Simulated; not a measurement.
# The band structure of puckered GeS bilayer in an electric field

Puckered GeS bilayer; a = 4.245 Å and b = 3.706 Å in the plane. Calculated with the PBE functional (a plane-wave cutoff of 420 eV and 10 × 12 × 1 k-points). The field stands at right angles to the layer. Each panel has its zero at its own valence-band top.

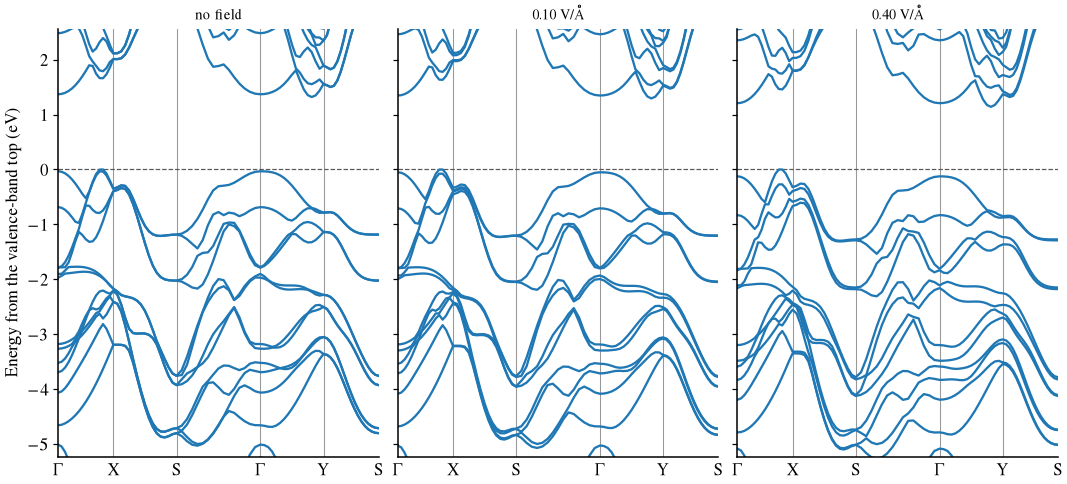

| field | gap on the path (eV) | smallest vertical gap (eV) | valence top | conduction bottom |
| --- | --- | --- | --- | --- |
| no field | 1.32 | 1.40 | between X and Γ (about 19 % of the way from X) | between Y and Γ (about 19 % of the way from Y) |
| 0.10 V/Å | 1.29 | 1.40 | between X and Γ (about 19 % of the way from X) | between Y and Γ (about 19 % of the way from Y) |
| 0.40 V/Å | 1.14 | 1.33 | between X and Γ (about 19 % of the way from X) | between Y and Γ (about 19 % of the way from Y) |

The gap on this path is largest with no field, 1.32 eV, and smallest with 0.40 V/Å, 1.14 eV. PBE as a rule gives too small a gap, so the measured one is probably larger. Spin–orbit coupling isn't included.

Measured cost of the runs behind these results (PBE-D3(BJ), GeS, 8 atoms, k-mesh 10×12×1, cutoff 420 eV), all on 4 threads of Intel Xeon at 2.50GHz (Skylake/Cascade Lake), shared host:

| run | runs | wall time |
| --- | --- | --- |
| SCF, bands and DOS | 1 | 2.8 min |
| SCF and bands | 2 | 3 to 3.4 min each |
